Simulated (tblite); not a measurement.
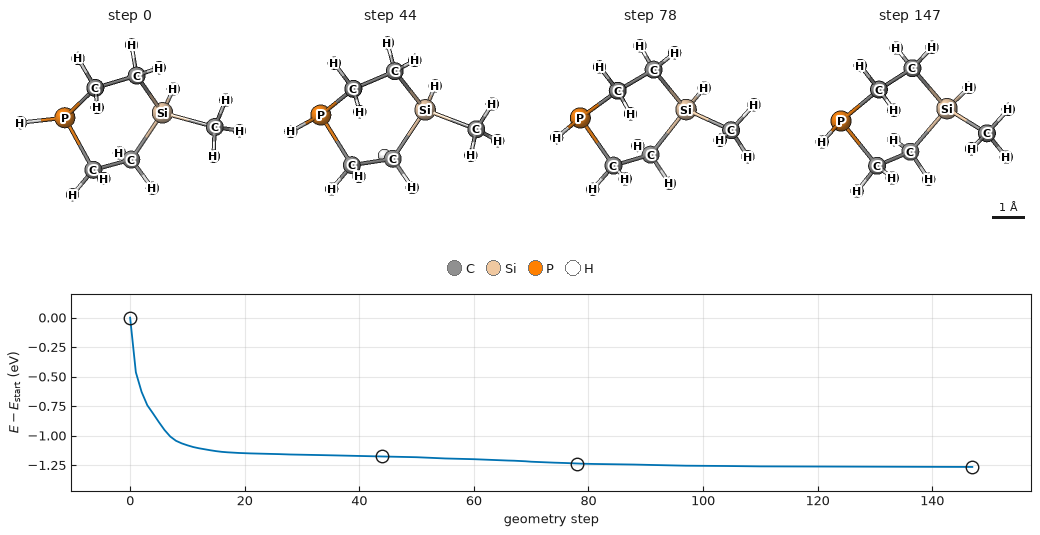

Frames of a relaxation of C5H13PSi, marked on the history of the run. The picture is a ball-and-stick view, seen at a tilt.

Level of theory: GFN2-xTB geometry optimisation, gas phase in tblite. 

**Describe the path.**

An H atom moves most after the best rigid fit: 1.34 Å. By element the largest moves are H 1.34 Å, C 0.46 Å, P 0.25 Å, Si 0.22 Å. Some distances before and after: P–Si 3.112 → 3.441 Å, C–Si 1.829 → 1.909 Å, C–C 1.480 → 1.527 Å, C–Si 1.869 → 1.905 Å. Bond angles that change, for instance: C–P–H 114.8° → 95.0°, C–P–H 112.9° → 94.9°, C–Si–C 116.7° → 107.7°. Among other motions, torsion angles change about C–Si by about 40°, C–Si by about 30°, C–C by about 25°. The energy falls by 1.265 eV in 147 geometry steps. The run took 1.1 s on 1 thread of Arm Neoverse V2 (shared host). From step 0 to 44: an H atom moves most (0.66 Å), energy −1.176 eV. From step 44 to 78: an H atom moves most (0.79 Å), energy −0.060 eV. From step 78 to 147: H atoms move most (0.39 Å), energy −0.029 eV.

```json
{"step": "0", "E − E(0), eV": "0.0000"}
{"step": "1", "E − E(0), eV": "-0.4629"}
{"step": "2", "E − E(0), eV": "-0.6288"}
{"step": "3", "E − E(0), eV": "-0.7424"}
{"step": "4", "E − E(0), eV": "-0.8120"}
{"step": "5", "E − E(0), eV": "-0.8838"}
{"step": "6", "E − E(0), eV": "-0.9517"}
{"step": "7", "E − E(0), eV": "-1.0071"}
{"step": "8", "E − E(0), eV": "-1.0433"}
{"step": "9", "E − E(0), eV": "-1.0651"}
{"step": "10", "E − E(0), eV": "-1.0817"}
{"step": "17", "E − E(0), eV": "-1.1410"}
{"step": "24", "E − E(0), eV": "-1.1533"}
{"step": "32", "E − E(0), eV": "-1.1636"}
{"step": "39", "E − E(0), eV": "-1.1708"}
{"step": "46", "E − E(0), eV": "-1.1785"}
{"step": "53", "E − E(0), eV": "-1.1889"}
{"step": "60", "E − E(0), eV": "-1.1994"}
{"step": "68", "E − E(0), eV": "-1.2145"}
{"step": "75", "E − E(0), eV": "-1.2299"}
{"step": "82", "E − E(0), eV": "-1.2404"}
{"step": "89", "E − E(0), eV": "-1.2456"}
{"step": "97", "E − E(0), eV": "-1.2544"}
{"step": "104", "E − E(0), eV": "-1.2570"}
{"step": "111", "E − E(0), eV": "-1.2603"}
{"step": "118", "E − E(0), eV": "-1.2608"}
{"step": "125", "E − E(0), eV": "-1.2617"}
{"step": "133", "E − E(0), eV": "-1.2630"}
{"step": "140", "E − E(0), eV": "-1.2644"}
{"step": "147", "E − E(0), eV": "-1.2650"}
```
